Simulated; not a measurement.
# CH11NSi2: a dynamics run

Aim: a sound dynamics run of CH11NSi2. The structure is shown as the input types it.

Method: UKS BHLYP/6-31G.

1 further run of the same task is left out (it didn't finish).

## 1. The structure to begin with

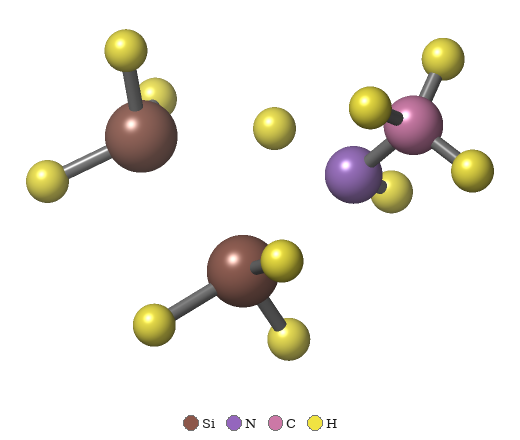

Start, viewed from a chosen angle; silicon brown, nitrogen purple, carbon pink, hydrogen yellow.

As a file:

```xyz
15

Si   -0.9412    0.4006    1.0480
N     0.1076    0.7837   -0.7667
C    -0.3962    0.4121   -2.0706
H    -0.7657    1.8238    1.3317
H    -1.5038   -0.0530    2.3548
H    -2.0451    0.0059    0.1755
H     0.8715   -0.1331   -0.1681
Si    1.1073   -1.1552    1.3862
H     0.6222    1.6570   -0.8194
H    -0.9344   -0.5301   -1.9746
H     0.4053    0.2863   -2.8058
H    -1.0888    1.1735   -2.4421
H     1.0864   -2.4324    0.6522
H     2.5136   -0.7052    1.3098
H     0.9615   -1.5341    2.7891
```

## 2. Input and run

Contents of input.yaml:

```yaml
crystal:
  periodic: [false, false, false]
  atoms:
    - { symbol: Si, position_ang: [-0.9412, 0.4006, 1.048] }
    - { symbol: "N", position_ang: [0.1076, 0.7837, -0.7667] }
    - { symbol: C, position_ang: [-0.3962, 0.4121, -2.0706] }
    - { symbol: H, position_ang: [-0.7657, 1.8238, 1.3317] }
    - { symbol: H, position_ang: [-1.5038, -0.053, 2.3548] }
    - { symbol: H, position_ang: [-2.0451, 0.0059, 0.1755] }
    - { symbol: H, position_ang: [0.8715, -0.1331, -0.1681] }
    - { symbol: Si, position_ang: [1.1073, -1.1552, 1.3862] }
    - { symbol: H, position_ang: [0.6222, 1.657, -0.8194] }
    - { symbol: H, position_ang: [-0.9344, -0.5301, -1.9746] }
    - { symbol: H, position_ang: [0.4053, 0.2863, -2.8058] }
    - { symbol: H, position_ang: [-1.0888, 1.1735, -2.4421] }
    - { symbol: H, position_ang: [1.0864, -2.4324, 0.6522] }
    - { symbol: H, position_ang: [2.5136, -0.7052, 1.3098] }
    - { symbol: H, position_ang: [0.9615, -1.5341, 2.7891] }
magnetization:
  spin_polarized: true
basis:
  gaussian: { orbitals: "6-31G" }
hamiltonian:
  xc: bhlyp
md:
  timestep: 0.5
  n_steps: 150
  ensemble: nve
  temperature: 1000.0
  initial_velocities: maxwell_boltzmann
  seed: 340321
```

On the command line:

```
> dft run input.yaml --threads 1 --pin off --max-ram 2048MiB --backend cpu --events-out ev --progress --plain --runs-dir out
```

What it wrote:

```text
Error: YAML parse error: error: line 24 column 7: hamiltonian.xc: unknown variant `bhlyp`, expected one of `lda`, `lda-pw`, `pw92`, `pbe`, `pbesol`, `rpbe`, `revpbe`, `blyp`, `pbe0`, `revpbe0`, `b3lyp`, `b3lyp5`, `hse06`, `wpbeh`, `hiss`, `lc_wpbe`, `cam_b3lyp`, `hf`, `r2scan`, `r2scanh`, `r2scan0`, `r2scan50`
  --> <input>:24:7
   |
22 |   gaussian: { orbitals: "6-31G" }
23 | hamiltonian:
24 |   xc: bhlyp
   |       ^ hamiltonian.xc: unknown variant `bhlyp`, expected one of `lda`, `lda-pw`, `pw92`, `pbe`, `pbesol`, `rpbe`, `revpbe`, `blyp`, `pbe0`, `revpbe0`, `b3lyp`, `b3lyp5`, `hse06`, `wpbeh`, `hiss`, `lc_wpbe`, `cam_b3lyp`, `hf`, `r2scan`, `r2scanh`, `r2scan0`, `r2scan50`
25 | md:
26 |   timestep: 0.5
   |
```

Run time: 0.49 s. Hardware: 1 thread, shared host; peak memory 0.04 GiB.

## 3. Diagnosis

The program refused the input before any cycle. Its message: «line 24 column 7: hamiltonian.xc: unknown variant `bhlyp`, expected one of `lda`, `lda-pw`, `pw92`, `pbe`, `pbesol`, `rpbe`, `revpbe`, `blyp`, ...»

The method's name matches nothing in the program's list.

What to do: pick a listed method.

## 4. What came out

| quantity | value |
| --- | --- |
| ending | refused |
| cause | unknown functional or method |

What this shows: No usable result came of this input.
